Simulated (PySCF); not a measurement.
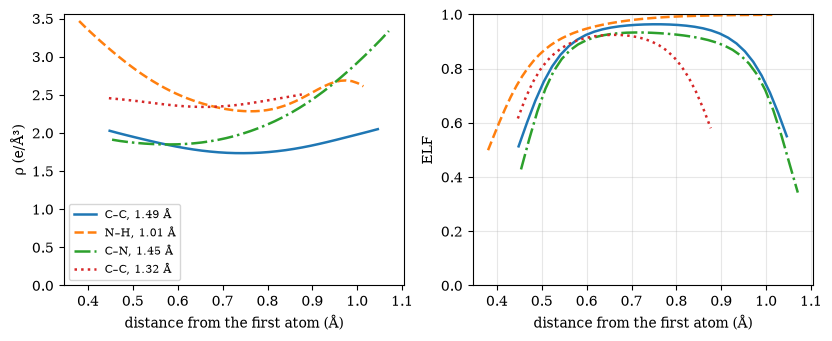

The picture shows: C6H11N. Total electron density and ELF along straight lines between neighbouring atoms. The curves leave out the atomic cores.

Geometry: GFN2-xTB.

Method: CAM-B3LYP/def2-SVPD, SCF density, gas phase (PySCF 2.14.0).

```yaml
atoms:
  - { symbol: C, position_ang: [2.6077, 0.0561, -0.5083] }
  - { symbol: C, position_ang: [1.2563, 0.6254, -0.7942] }
  - { symbol: C, position_ang: [0.1091, 0.1839, -0.3048] }
  - { symbol: C, position_ang: [-1.2491, 0.7724, -0.5857] }
  - { symbol: C, position_ang: [-2.1046, 0.1952, 0.5412] }
  - { symbol: N, position_ang: [-1.5322, -1.1270, 0.7175] }
  - { symbol: C, position_ang: [-0.0877, -0.9658, 0.6511] }
  - { symbol: H, position_ang: [2.5469, -0.8010, 0.1556] }
  - { symbol: H, position_ang: [3.2406, 0.8134, -0.0450] }
  - { symbol: H, position_ang: [3.0897, -0.2514, -1.4361] }
  - { symbol: H, position_ang: [1.2472, 1.4771, -1.4624] }
  - { symbol: H, position_ang: [-1.2422, 1.8612, -0.6009] }
  - { symbol: H, position_ang: [-1.6127, 0.4124, -1.5505] }
  - { symbol: H, position_ang: [-2.0132, 0.8295, 1.4411] }
  - { symbol: H, position_ang: [-3.1613, 0.1125, 0.2806] }
  - { symbol: H, position_ang: [-1.8360, -1.5765, 1.5737] }
  - { symbol: H, position_ang: [0.3649, -1.8937, 0.2895] }
  - { symbol: H, position_ang: [0.3676, -0.7176, 1.6262] }
```

> What kind of bonding do the profiles show?

C–C (1.49 Å): ρ is about 1.7 e/Å³ halfway; the ELF peaks at about 0.95 between the atoms, as expected for localised, covalent bonding.
N–H (1.01 Å): the density is about 2.8 e/Å³ at the midpoint; the ELF climbs to about 1 towards the hydrogen, as it does in any bond to H (an ordinary covalent bond to hydrogen).
C–N (1.45 Å): ρ at the midpoint is about 2 e/Å³; the ELF peaks at about 0.95 between the atoms: a shared electron pair.
C–C (1.32 Å): ρ at the midpoint is about 2.3 e/Å³; the ELF peaks at about 0.90 between the atoms: a short, multiple covalent bond.

Time and hardware: the TDDFT CAM-B3LYP/def2-SVPD run behind this (18 atoms in its input) took 50 s of wall time on one thread of Arm Neoverse V1, with a peak memory of 1 GiB. The host was shared with other jobs.
